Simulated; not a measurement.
## Te2W monolayer (2H): optical mode 3 E' against strain, fitted and tested on a withheld row

System: Te2W monolayer (2H), 1 W and 2 Te in the cell. From the study “Te2W monolayer (2H) under biaxial strain in the plane of the sheet”.

Method: DFT PBEsol, scalar-relativistic, plane waves, PAW; PAW set soft_1. Settings shared by all rows: cutoff 420 eV, 9×9×1 k-mesh. These are harmonic frequencies at zero temperature: anharmonic shifts, linewidths and thermal expansion are left out. Spin-orbit coupling is left out, which can matter for the heavy elements here. The starting cell was built on a prototype and not taken from a measurement. The PAW files were made for PBE; the program adapts parts of them to the functional of the run, but their partial waves stay those of PBE, an approximation that was not tested in this session. Only the zone centre was solved, so an instability at another wavevector cannot show here. In a sheet the LO-TO splitting vanishes at the zone centre, so no such term is missing here.

Optical modes are counted from below at rest and tracked from member to member by their patterns, and modes that stay within 0.3 cm⁻¹ of each other stand once; labels, where given, are those at rest; the cell is clamped and the atoms are relaxed.

The table, with one value held back:

```tsv
strain (%)	optical mode 3 E' (cm⁻¹)
-3	199.05
-2	199.14
-1	198.87
0	?
1	197.32
2	196.06
3	194.47
4	192.59
5	190.41
```

Q: Choose a law, fit it, and give the withheld optical mode 3 E' (strain = 0 %).

**Law.** A mode that keeps its pattern shifts smoothly with strain, linearly at first; a cubic holds the slope and its change. In symbols, ω = c0 + c1 x + c2 x² + c3 x³, x in %, with optical mode 3 E' in cm⁻¹.

**Fit.** Least squares on 8 rows gives c0 = 198.264, c1 = -0.77725, c2 = -0.16679 and c3 = 0.0016174.

```tsv
strain (%)	computed	fit	computed − fit
-3	199.05	199.051	-0.001
-2	199.14	199.138	0.002
-1	198.87	198.873	-0.003
1	197.32	197.322	-0.002
2	196.06	196.055	0.005
3	194.47	194.475	-0.005
4	192.59	192.590	0.000
5	190.41	190.410	0.000
```

At zero strain the mode shifts by -0.777 cm⁻¹, or -0.392 %, for each percent of strain.

**Prediction.** At strain = 0 % the law predicts 198.264 cm⁻¹. The computed value is 198.26 cm⁻¹, within one unit of its last digit of the prediction. The row lies between fitted rows, so this is an interpolation. The miss is of the size of the rounding of the printed values.

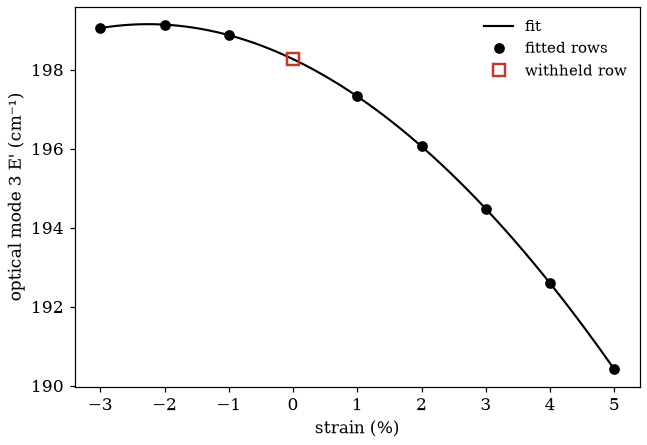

The rows, the fitted law and the withheld row.

Wall times in the study that this comes from, which may hold more runs than are used here (PBEsol, Te2W, 3 atoms, k-mesh 9×9×1, cutoff 420 eV), all on 4 threads of Arm Neoverse V2, shared host:

| run | runs | wall time |
| --- | --- | --- |
| cell relaxation | 2 | 15 to 23 s each |
| DFPT phonons | 9 | 42 to 55 s each |
| relaxation of atoms | 8 | 14 to 18 s each |

[Logs are printed without paths, hosts, clocks, repeated set-up lines and the standing remarks that a program may print on its own settings, such as how far it seeks lower states.]

[Hosts, paths, dates, database ids (printed as entryN), source tags and the programs' standing remarks are cut or masked in the printed files.]
